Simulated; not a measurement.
## Electronic structure of CH2BCl···HF in real space

```
atom    x (Å)    y (Å)    z (Å)
   B   0.3065   0.8724   0.6084
   F   0.5795  -2.1794  -0.1964
   C  -0.5784   0.5060  -0.3904
   H   0.2378  -1.3005  -0.2253
  Cl   1.3928   1.2644   1.8137
   H  -0.3446   0.6447  -1.4411
   H  -1.5935   0.1924  -0.1689
```

The product side of a reaction path; geometry: PBE0-D4/def2-TZVP.

Theory: RKS PBE0-D4/def2-TZVPP.

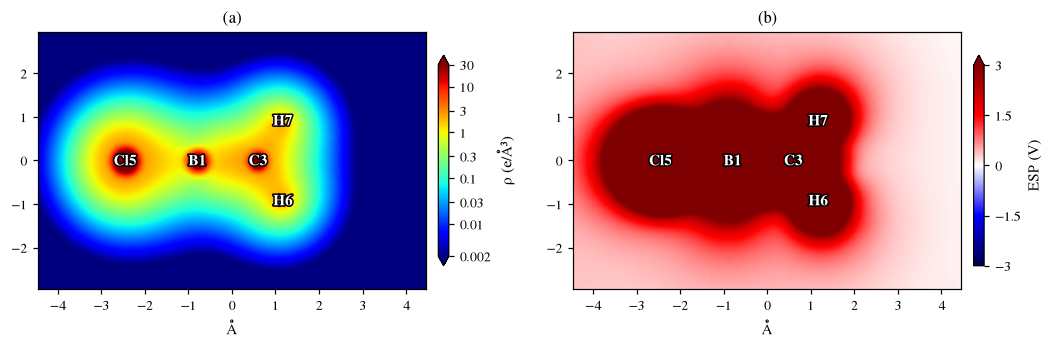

Figure 1. (a) electron density; (b) molecular electrostatic potential on the plane of atoms B1, C3 and H6.

**What do the fields say about this system?**

- Atoms in the plane: B, C, Cl and H.
- C–B (1.38 Å): the density is about 1.9 e/Å³ at the midpoint.
- B–Cl (1.67 Å): ρ is about 1.6 e/Å³ halfway.
- C–H (1.09 Å): ρ is about 2 e/Å³ halfway.
- The potential has no marked negative region in this plane.

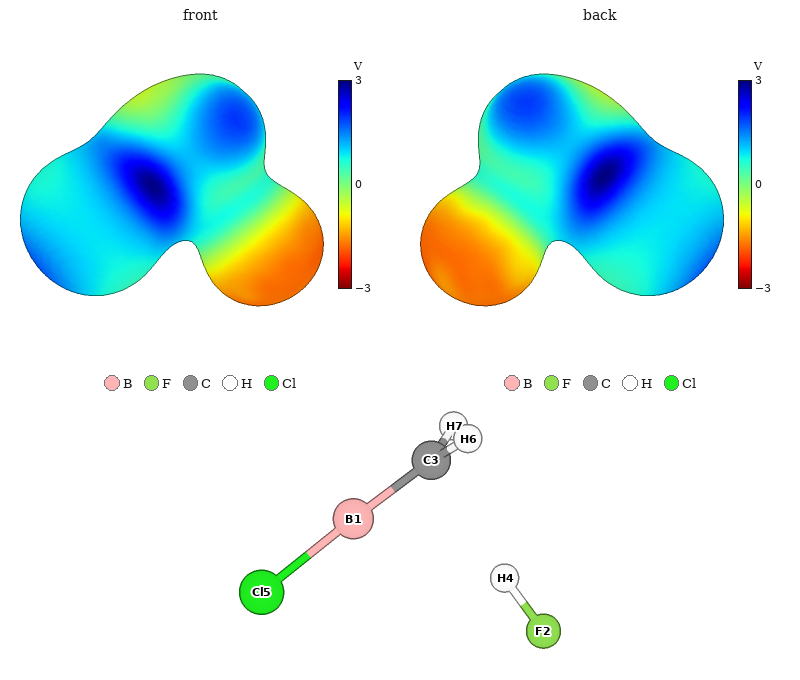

Figure 2. The electrostatic potential painted on the density surface at 0.004 e/bohr³, seen from the front and from behind; the colour scale runs from red (negative) to blue (positive). The bare structure is drawn below in the same view.

**Where is the surface potential most negative and most positive?**

The most negative region (about −1.8 V, or −42 kcal/mol for a unit charge) lies over F2, the most positive (about +2.9 V, or +67 kcal/mol for a unit charge) over B1. Cl5 shows a σ-hole: about +1.7 V, or +39 kcal/mol for a unit charge at the tip opposite its bond, against about +0.7 V, or +16 kcal/mol for a unit charge on its flanks.

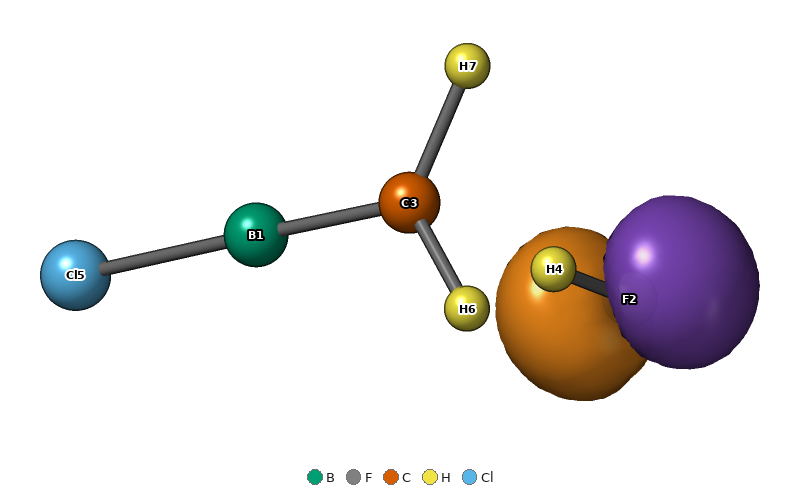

Figure 3. The HOMO−1 at ±0.3 Å⁻³ᐟ² (orange and purple are the two phases), seen from one side.

**Where does this orbital lie, and at what energy?**

Its weight (Hirshfeld) is mainly on F2 (about 95 %); largely a lone pair of F2. Its energy is −10.55 eV.

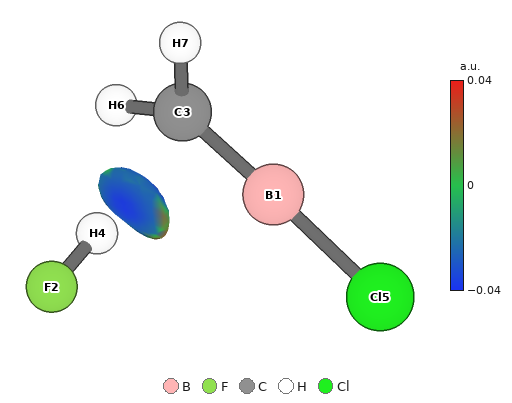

Figure 4. Non-covalent interaction (NCI) plot: the surface where the reduced density gradient is 0.5, for densities under 0.05 a.u., coloured by sign(λ₂)ρ; seen at an oblique angle.

**Which non-covalent interactions does the plot reveal?**

H4···C3 (2.0 Å): an attractive contact (blue).

Run time: the PBE0-D4/def2-TZVPP run behind this (7 atoms in its input) took 2.6 s of wall time on 2 threads of Intel Xeon Platinum 8259CL. Launch command: `dft run in.yaml --threads 2 --pin off --events-out ev --progress --plain --max-ram 4352MiB`. The host was shared with other jobs. The program was a development build.
